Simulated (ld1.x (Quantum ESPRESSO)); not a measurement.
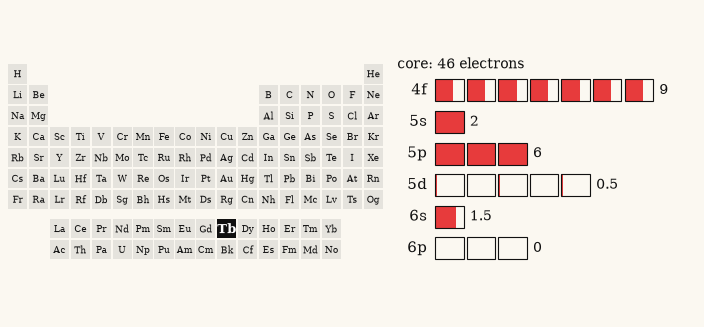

Left, the place of terbium in the periodic table; right, the valence shells of the reference configuration: a box for each of the 2l + 1 orbitals, shaded by the share of the shell that is filled, with the electron count at the right.

# Run report: Tb, pseudopotential generation (part 1 of 2)

- system: terbium (Tb, Z = 65), core [Kr] 4d10, reference valence 4f9 5s2 5p6 5d0.5 6s1.5 6p0, valence charge 19.
- method: PAW potential, LDA (PZ), scalar-relativistic, made with ld1.x (Quantum ESPRESSO) 7.5

Input file:
```
 &input
   title='Tb', zed=65., rel=1, dft='PZ', iswitch=3,
   config='[Xe] 4f9 5d0.5 6s1.5 6p0',
   nld=4, rlderiv=3.85, eminld=-5.0, emaxld=5.0, deld=0.02
 /
 &inputp
   pseudotype=3, lpaw=.true., tm=.true., lloc=-1, rcloc=2.30,
   nlcc=.false.,
   which_augfun='PSQ', rmatch_augfun_nc=.true.,
   file_pseudopw='Tb.UPF', file_wfcaegen='ae.wfc', file_wfcncgen='nc.wfc', file_beta='beta', file_chi='chi', file_wfcusgen='us.wfc'
 /
8
5S  1  0   2.00   0.00  2.25  2.55  0.0
6S  2  0   1.50   0.00  2.25  2.55  0.0
5P  2  1   6.00   0.00  2.45  2.65  0.0
6P  3  1   0.00   0.00  2.45  2.65  0.0
5D  3  2   0.50   0.00  2.80  3.55  0.0
5D  3  2   0.00   1.80  2.80  3.55  0.0
4F  4  3   9.00   0.00  0.65  0.75  0.0
4F  4  3   0.00   1.70  0.65  0.75  0.0
 &test
   configts(1)='4f9 5s2 5p6 5d0.5 6s1.5 6p0'
 /
```

Input of the test run:
```
 &input
   title='Tb', zed=65., rel=1, dft='PZ', iswitch=2,
   config='[Xe] 4f9 5d0.5 6s1.5 6p0'
 /
 &test
   file_pseudo='Tb.UPF', nconf=10,
   configts(1)='4f9 5s2 5p6 5d0.5 6s1.5 6p0',
   configts(2)='4f9 5s2 5p6 5d0 6s2 6p0',
   configts(3)='4f9 5s2 5p6 5d0 6s1 6p0',
   configts(4)='4f9 5s2 5p6 5d0 6s0 6p0',
   configts(5)='4f10 5s2 5p6 5d0 6s0 6p0',
   configts(6)='4f9 5s2 5p6 5d0 6s0 6p1',
   configts(7)='4f8 5s2 5p6 5d1 6s2 6p0',
   configts(8)='4f9 5s2 5p5 5d0 6s2 6p0',
   configts(9)='4f9 5s2 5p6 5d0.5 6s1.5 6p0', lsdts(9)=1,
   configts(10)='4f9 5s2 5p6 5d0 6s2 6p0', lsdts(10)=1
 /
```

Hardware: 1 CPU thread, shared host.

Launched with:
```bash
ld1.x < Tb.in > Tb.out
```

The program's output:
```
     Program LD1 v.7.5
     --------------------------- All-electron run ----------------------------

     Tb
     scalar relativistic calculation

     atomic number is 65.00
     dft =PZ   lsd =0 sic =0 latt =0  beta=0.20 tr2=1.0E-14
     Exchange-correlation= PZ
                           (   1   1   0   0   0   0   0)
     mesh =1263 r(mesh) =  99.54529 a.u. xmin = -7.00 dx = 0.01250
     1 Ry =  13.60569312 eV, c = 137.03599908

     n l     nl                  e(Ry)          e(Ha)          e(eV)
     1 0     1S 1( 2.00)     -3808.2151     -1904.1076    -51813.4064
     2 0     2S 1( 2.00)      -631.3313      -315.6657     -8589.7003
     2 1     2P 1( 6.00)      -561.2201      -280.6101     -7635.7886
     3 0     3S 1( 2.00)      -139.9596       -69.9798     -1904.2474
     3 1     3P 1( 6.00)      -118.3394       -59.1697     -1610.0895
     4 0     4S 1( 2.00)       -27.6503       -13.8251      -376.2014
     4 1     4P 1( 6.00)       -20.5280       -10.2640      -279.2980
     3 2     3D 1(10.00)       -90.1126       -45.0563     -1226.0447
     5 0     5S 1( 2.00)        -3.4602        -1.7301       -47.0784
     5 1     5P 1( 6.00)        -1.7960        -0.8980       -24.4358
     4 2     4D 1(10.00)       -10.7524        -5.3762      -146.2937
     4 3     4F 1( 9.00)        -0.2014        -0.1007        -2.7401
     5 2     5D 1( 0.50)        -0.0894        -0.0447        -1.2163
     6 0     6S 1( 1.50)        -0.2723        -0.1362        -3.7050
     6 1     6P 1( 0.00)        -0.0863        -0.0431        -1.1737

     final scf error:  6.5E-15 reached in  33 iterations

     Etot =  -23402.346644 Ry,  -11701.173322 Ha, -318405.146795 eV

     Ekin =   25183.984126 Ry,   12591.992063 Ha,  342645.559632 eV
     Encl =  -57211.206892 Ry,  -28605.603446 Ha, -778398.124175 eV
     Eh   =    9121.183072 Ry,    4560.591536 Ha,  124100.017793 eV
     Exc  =    -496.306949 Ry,    -248.153475 Ha,   -6752.600045 eV

     normalization and overlap integrals

     s(1S/1S) =  1.000000  <r> =   0.0215  <r2> =    0.0006  r(max) =   0.0136
     s(2S/2S) =  1.000000  <r> =   0.0916  <r2> =    0.0099  r(max) =   0.0772
     s(2P/2P) =  1.000000  <r> =   0.0809  <r2> =    0.0080  r(max) =   0.0632
     s(3S/3S) =  1.000000  <r> =   0.2396  <r2> =    0.0656  r(max) =   0.2205
     s(3P/3P) =  1.000000  <r> =   0.2383  <r2> =    0.0658  r(max) =   0.2150
     s(4S/4S) =  1.000000  <r> =   0.5417  <r2> =    0.3314  r(max) =   0.5031
     s(4P/4P) =  1.000000  <r> =   0.5739  <r2> =    0.3749  r(max) =   0.5289
     s(3D/3D) =  1.000000  <r> =   0.2166  <r2> =    0.0551  r(max) =   0.1761
     s(5S/5S) =  1.000000  <r> =   1.3266  <r2> =    1.9845  r(max) =   1.1772
     s(5P/5P) =  1.000000  <r> =   1.5785  <r2> =    2.8460  r(max) =   1.3507
     s(4D/4D) =  1.000000  <r> =   0.6240  <r2> =    0.4523  r(max) =   0.5491
     s(4F/4F) =  1.000000  <r> =   0.9130  <r2> =    1.1799  r(max) =   0.5561
     s(5D/5D) =  1.000000  <r> =   3.5653  <r2> =   16.4605  r(max) =   2.1992
     s(6S/6S) =  1.000000  <r> =   4.1672  <r2> =   19.8274  r(max) =   3.4925
     s(6P/6P) =  1.000000  <r> =   6.0316  <r2> =   42.0516  r(max) =   4.9561

     ------------------------ End of All-electron run ------------------------

     --------------------- Generating PAW atomic setup --------------------

      Generating local potential from pseudized AE potential:
      Matching radius rcloc =   2.3000

      Local pseudo, rcloc= 2.283 Estimated cut-off energy=     4.78 Ry

      Computing core charge for PAW:

       r > 0.79 : true rho core
       r < 0.79 : rho core = a sin(br)/r    a=  46.17  b=   3.33

      Integrated core pseudo-charge :  14.77
      Wfc-us  5S rcutus= 2.523  Estimated cut-off energy=     9.00 Ry
      Wfc-us  6S rcutus= 2.523  Estimated cut-off energy=    18.36 Ry
      Wfc-us  5P rcutus= 2.653  Estimated cut-off energy=    12.21 Ry
      Wfc-us  6P rcutus= 2.653  Estimated cut-off energy=    22.79 Ry
      Wfc-us  5D rcutus= 3.581  Estimated cut-off energy=     8.88 Ry
      Wfc-us  5D rcutus= 3.581  Estimated cut-off energy=     8.87 Ry
      Wfc-us  4F rcutus= 0.741  Estimated cut-off energy=   281.30 Ry
      Wfc-us  4F rcutus= 0.741  Estimated cut-off energy=   288.03 Ry

     Required augmentation: PSQ   radius:    3.550000

     Q pseudized with Bessel functions
     Expected ecutrho=    1255.5052 due to l1=  3   l2=  3

     Estimated PAW energy = -712.962198 Ryd

     The PAW screened D coefficients
     0.71483     2.02690     0.00000     0.00000     0.00000     0.00000
     0.00000     0.00000
     2.02690     1.32141     0.00000     0.00000     0.00000     0.00000
     0.00000     0.00000
     0.00000     0.00000    -0.59842     0.29512     0.00000     0.00000
     0.00000     0.00000
     0.00000     0.00000     0.29512     0.06106     0.00000     0.00000
     0.00000     0.00000
     0.00000     0.00000     0.00000     0.00000    -0.07223     0.03546
     0.00000     0.00000
     0.00000     0.00000     0.00000     0.00000     0.03546     0.27249
     0.00000     0.00000
     0.00000     0.00000     0.00000     0.00000     0.00000     0.00000
   -19.39746   -13.14653
     0.00000     0.00000     0.00000     0.00000     0.00000     0.00000
   -13.14653    -9.24287

     The PAW descreened D coefficients (US)
     3.58952    -0.76551     0.00000     0.00000     0.00000     0.00000
     0.00000     0.00000
    -0.76551    -0.18424     0.00000     0.00000     0.00000     0.00000
     0.00000     0.00000
     0.00000     0.00000     2.10248    -0.34852     0.00000     0.00000
     0.00000     0.00000
     0.00000     0.00000    -0.34852    -1.03942     0.00000     0.00000
     0.00000     0.00000
     0.00000     0.00000     0.00000     0.00000     0.42079     0.97050
     0.00000     0.00000
     0.00000     0.00000     0.00000     0.00000     0.97050     1.65121
     0.00000     0.00000
     0.00000     0.00000     0.00000     0.00000     0.00000     0.00000
   -16.08423   -10.81271
     0.00000     0.00000     0.00000     0.00000     0.00000     0.00000
   -10.81271     0.42670

     ------------------- End of pseudopotential generation -------------------

     --------------------------- All-electron run ----------------------------

     Tb
     scalar relativistic calculation

     atomic number is 65.00
     dft = SLA  PZ   NOGX NOGC   lsd =0 sic =0 latt =0  beta=0.20 tr2=1.0E-14
     Exchange-correlation=  SLA  PZ   NOGX NOGC
                           (   1   1   0   0   0   0   0)
     mesh =1263 r(mesh) =  99.54529 a.u. xmin = -7.00 dx = 0.01250
     1 Ry =  13.60569312 eV, c = 137.03599908

     n l     nl                  e(Ry)          e(Ha)          e(eV)
     1 0     1S 1( 2.00)     -3808.2151     -1904.1076    -51813.4064
     2 0     2S 1( 2.00)      -631.3313      -315.6657     -8589.7003
     2 1     2P 1( 6.00)      -561.2201      -280.6101     -7635.7886
     3 0     3S 1( 2.00)      -139.9596       -69.9798     -1904.2474
     3 1     3P 1( 6.00)      -118.3394       -59.1697     -1610.0895
     4 0     4S 1( 2.00)       -27.6503       -13.8251      -376.2014
     4 1     4P 1( 6.00)       -20.5280       -10.2640      -279.2980
     3 2     3D 1(10.00)       -90.1126       -45.0563     -1226.0447
     5 0     5S 1( 2.00)        -3.4602        -1.7301       -47.0784
     5 1     5P 1( 6.00)        -1.7960        -0.8980       -24.4358
     4 2     4D 1(10.00)       -10.7524        -5.3762      -146.2937
     4 3     4F 1( 9.00)        -0.2014        -0.1007        -2.7401
     5 2     5D 1( 0.50)        -0.0894        -0.0447        -1.2163
     6 0     6S 1( 1.50)        -0.2723        -0.1362        -3.7050
     6 1     6P 1( 0.00)        -0.0863        -0.0431        -1.1737

     final scf error:  6.5E-15 reached in  33 iterations

     Etot =  -23402.346644 Ry,  -11701.173322 Ha, -318405.146795 eV

     Ekin =   25183.984126 Ry,   12591.992063 Ha,  342645.559632 eV
     Encl =  -57211.206892 Ry,  -28605.603446 Ha, -778398.124175 eV
     Eh   =    9121.183072 Ry,    4560.591536 Ha,  124100.017793 eV
     Exc  =    -496.306949 Ry,    -248.153475 Ha,   -6752.600045 eV

     normalization and overlap integrals

     s(1S/1S) =  1.000000  <r> =   0.0215  <r2> =    0.0006  r(max) =   0.0136
     s(2S/2S) =  1.000000  <r> =   0.0916  <r2> =    0.0099  r(max) =   0.0772
     s(2P/2P) =  1.000000  <r> =   0.0809  <r2> =    0.0080  r(max) =   0.0632
     s(3S/3S) =  1.000000  <r> =   0.2396  <r2> =    0.0656  r(max) =   0.2205
     s(3P/3P) =  1.000000  <r> =   0.2383  <r2> =    0.0658  r(max) =   0.2150
     s(4S/4S) =  1.000000  <r> =   0.5417  <r2> =    0.3314  r(max) =   0.5031
     s(4P/4P) =  1.000000  <r> =   0.5739  <r2> =    0.3749  r(max) =   0.5289
     s(3D/3D) =  1.000000  <r> =   0.2166  <r2> =    0.0551  r(max) =   0.1761
     s(5S/5S) =  1.000000  <r> =   1.3266  <r2> =    1.9845  r(max) =   1.1772
     s(5P/5P) =  1.000000  <r> =   1.5785  <r2> =    2.8460  r(max) =   1.3507
     s(4D/4D) =  1.000000  <r> =   0.6240  <r2> =    0.4523  r(max) =   0.5491
     s(4F/4F) =  1.000000  <r> =   0.9130  <r2> =    1.1799  r(max) =   0.5561
     s(5D/5D) =  1.000000  <r> =   3.5653  <r2> =   16.4605  r(max) =   2.1992
     s(6S/6S) =  1.000000  <r> =   4.1672  <r2> =   19.8274  r(max) =   3.4925
     s(6P/6P) =  1.000000  <r> =   6.0316  <r2> =   42.0516  r(max) =   4.9561

     ------------------------ End of All-electron run ------------------------

     Computing logarithmic derivative in   3.83582
     Computing logarithmic derivative in   3.83582
     Computing the partial wave expansion
     R is outside the sphere for l=    0 j= 0.00
     R is outside the sphere for l=    0 j= 0.00
     R is outside the sphere for l=    1 j= 0.00
     R is outside the sphere for l=    1 j= 0.00
     R is outside the sphere for l=    2 j= 0.00
     R is outside the sphere for l=    2 j= 0.00
     R is outside the sphere for l=    3 j= 0.00
     R is outside the sphere for l=    3 j= 0.00

     ---------------------- Testing the pseudopotential ----------------------

     Tb
     scalar relativistic calculation

     atomic number is 65.00   valence charge is 19.00
     dft = SLA  PZ   NOGX NOGC   lsd =0 sic =0 latt =0  beta=0.20 tr2=1.0E-14
     mesh =1263 r(mesh) =  99.54529 xmin = -7.00 dx = 0.01250

     n l     nl             e AE (Ry)        e PS (Ry)    De AE-PS (Ry)
     4 3     4F   1( 9.00)       -0.20139       -0.20156        0.00017
     1 0     5S   1( 2.00)       -3.46020       -3.46032        0.00012
     2 1     5P   1( 6.00)       -1.79599       -1.79611        0.00012
     3 2     5D   1( 0.50)       -0.08940       -0.08946        0.00006
     2 0     6S   1( 1.50)       -0.27231       -0.27236        0.00004
     3 1     6P   1( 0.00)       -0.08627       -0.08630        0.00004

     eps = 5.8E-15  iter =  9

     Etot =  -23402.346644 Ry,  -11701.173322 Ha, -318405.146795 eV
     Etotps =  -712.962212 Ry,    -356.481106 Ha,   -9700.345067 eV

     Ekin =     494.512285 Ry,     247.256142 Ha,    6728.182389 eV
     Encl =    -956.567588 Ry,    -478.283794 Ha,  -13014.765049 eV
     Ehrt =     245.399744 Ry,     122.699872 Ha,    3338.833616 eV
     Ecxc =    -496.306654 Ry,    -248.153327 Ha,   -6752.596023 eV

     ---------------------- End of pseudopotential test ----------------------
```

Output of the test run (extracts):
```
     ---------------------- Testing the pseudopotential ----------------------

     Tb
     scalar relativistic calculation

     atomic number is 65.00   valence charge is 19.00
     dft =SLA  PZ   NOGX NOGC   lsd =0 sic =0 latt =0  beta=0.20 tr2=1.0E-14
     mesh =1263 r(mesh) =  99.54529 xmin = -7.00 dx = 0.01250

     n l     nl             e AE (Ry)        e PS (Ry)    De AE-PS (Ry)
     4 3     4F   1( 9.00)       -0.20139       -0.20156        0.00017
     1 0     5S   1( 2.00)       -3.46020       -3.46032        0.00012
     2 1     5P   1( 6.00)       -1.79599       -1.79611        0.00012
     3 2     5D   1( 0.50)       -0.08940       -0.08946        0.00006
     2 0     6S   1( 1.50)       -0.27231       -0.27236        0.00004
     3 1     6P   1( 0.00)       -0.08627       -0.08630        0.00004

     eps = 4.7E-15  iter =  9

     Etot =  -23402.346644 Ry,  -11701.173322 Ha, -318405.146796 eV
     Etotps =  -712.962213 Ry,    -356.481106 Ha,   -9700.345074 eV

     Ekin =     494.512284 Ry,     247.256142 Ha,    6728.182378 eV
     Encl =    -956.567587 Ry,    -478.283794 Ha,  -13014.765047 eV
     Ehrt =     245.399745 Ry,     122.699872 Ha,    3338.833618 eV
     Ecxc =    -496.306654 Ry,    -248.153327 Ha,   -6752.596022 eV

     ---------------------- End of pseudopotential test ----------------------

     ---------------------- Testing the pseudopotential ----------------------

     Tb
     scalar relativistic calculation

     atomic number is 65.00   valence charge is 19.00
     dft =SLA  PZ   NOGX NOGC   lsd =0 sic =0 latt =0  beta=0.20 tr2=1.0E-14
     mesh =1263 r(mesh) =  99.54529 xmin = -7.00 dx = 0.01250

     n l     nl             e AE (Ry)        e PS (Ry)    De AE-PS (Ry)
     4 3     4F   1( 9.00)       -0.23780       -0.24199        0.00419
     1 0     5S   1( 2.00)       -3.49988       -3.50162        0.00174
     2 1     5P   1( 6.00)       -1.83328       -1.83498        0.00170
     3 2     5D   1( 0.00)       -0.10767       -0.10828        0.00060
     2 0     6S   1( 2.00)       -0.28345       -0.28337       -0.00007
     3 1     6P   1( 0.00)       -0.08979       -0.09003        0.00024

     eps = 2.0E-15  iter = 19

     Etot =  -23402.436392 Ry,  -11701.218196 Ha, -318406.367880 eV
     Etotps =  -713.051868 Ry,    -356.525934 Ha,   -9701.564893 eV
     dEtot_ae =      -0.089748 Ry
     dEtot_ps =      -0.089655 Ry,   Delta E=      -0.000093 Ry

     Ekin =     494.253943 Ry,     247.126971 Ha,    6724.667468 eV
     Encl =    -955.728059 Ry,    -477.864029 Ha,  -13003.342674 eV
     Ehrt =     244.676391 Ry,     122.338195 Ha,    3328.991885 eV
     Ecxc =    -496.254142 Ry,    -248.127071 Ha,   -6751.881573 eV

     ---------------------- End of pseudopotential test ----------------------
```

(Continued in part 2.) Outcome of the run: generated, but the overlap operator is not positive, so unusable.

Run time: the run behind this took 2 s of wall time on one thread (processor not recorded).
